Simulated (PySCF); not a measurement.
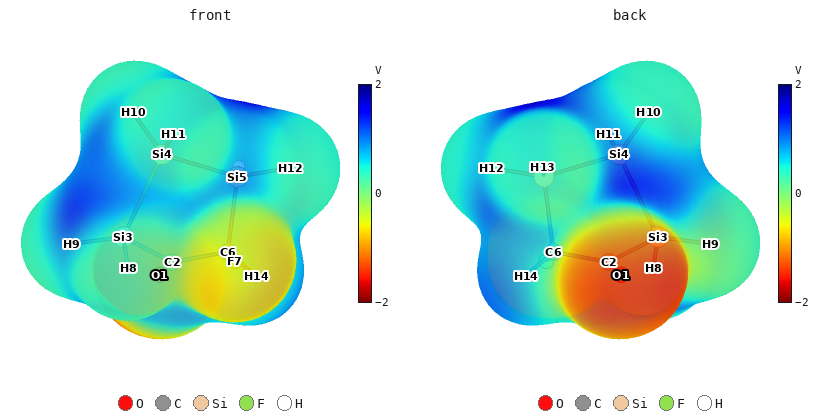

Figure 1: C$_{2}$H$_{7}$FOSi$_{3}$ (SMILES O=C1[SiH2][SiH2][SiH2][C@H]1F). The molecular electrostatic potential painted on the density surface at 0.002 e/bohr³, seen from the front and from behind; the colour scale runs from red (negative) to blue (positive).

Geometry: GFN2-xTB.

Method: PySCF, PBE0/pcSseg-1, SCF density, gas phase, non-relativistic.

```yaml
atoms:
  - { symbol: O, position_ang: [0.0517, 2.1555, -1.2733] }
  - { symbol: C, position_ang: [0.3222, 1.3903, -0.3697] }
  - { symbol: Si, position_ang: [1.7679, 0.1137, -0.4659] }
  - { symbol: Si, position_ang: [0.2909, -1.7035, -0.3649] }
  - { symbol: Si, position_ang: [-1.6131, -0.4743, 0.2290] }
  - { symbol: C, position_ang: [-0.6209, 1.1265, 0.7494] }
  - { symbol: F, position_ang: [0.0908, 0.7432, 1.8859] }
  - { symbol: H, position_ang: [2.6514, 0.2937, 0.6847] }
  - { symbol: H, position_ang: [2.5084, 0.3940, -1.6944] }
  - { symbol: H, position_ang: [0.0967, -2.4385, -1.6248] }
  - { symbol: H, position_ang: [0.6391, -2.7512, 0.6053] }
  - { symbol: H, position_ang: [-2.4119, -0.7824, 1.4179] }
  - { symbol: H, position_ang: [-2.5399, -0.0524, -0.8234] }
  - { symbol: H, position_ang: [-1.2340, 1.9848, 1.0220] }
```

Describe the electrostatic potential map.

The most negative region (about −1.5 V) lies over O1, the most positive (about +1.6 V) over Si5. O1 is a likely acceptor of a hydrogen bond.

Cost: the PBE0/pcSseg-1 NMR shielding run behind this (14 atoms in its input) took 57 s (wall time) on one thread of Arm Neoverse N1, with a peak memory of 0.74 GiB. The host was shared with other jobs.
